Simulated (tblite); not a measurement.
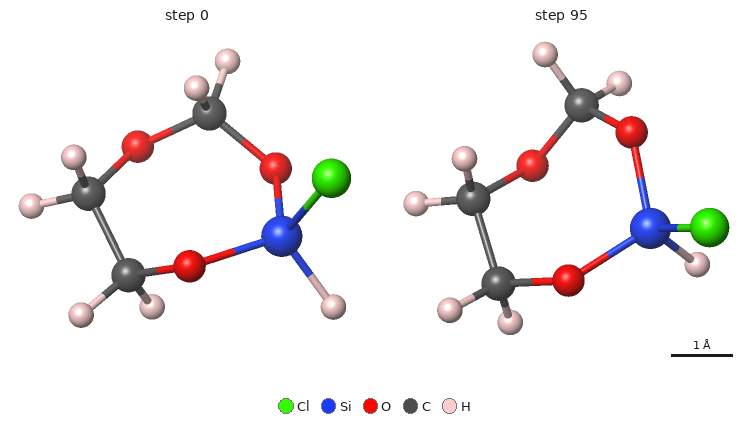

The structure of C3H7ClO3Si before (left) and after (right) a relaxation, at one scale.

The picture is a ball-and-stick view, seen at a tilt.

Level of theory: tblite, GFN2-xTB geometry optimisation, gas phase. 

> What changed between the two?

The largest move after the best rigid fit is that of an O atom, 1.18 Å. Largest moves by element: O 1.18 Å, H 0.97 Å, Cl 0.83 Å, C 0.20 Å, Si 0.17 Å. Near-neighbour distances that change, for instance: Cl–Si 2.051 → 1.977 Å, C–O 1.432 → 1.387 Å, O–Si 1.661 → 1.623 Å, H–Si 1.482 → 1.456 Å. Bond angles that change, for instance: Si–O–C 117.4° → 126.3°, O–C–H 113.1° → 107.0°, Si–O–C 118.6° → 123.6°. Among other motions, torsion angles change about C–O by about 100°, O–Si by about 90°, C–O by about 35°. After 95 geometry steps the energy has fallen by 0.428 eV.

Time and hardware: the GFN2-xTB geometry optimisation behind this (15 atoms in its input) took 1.2 s on one thread of Arm Neoverse N1, with a peak memory of 0.18 GiB. The host was shared with other jobs, which can slow a run.
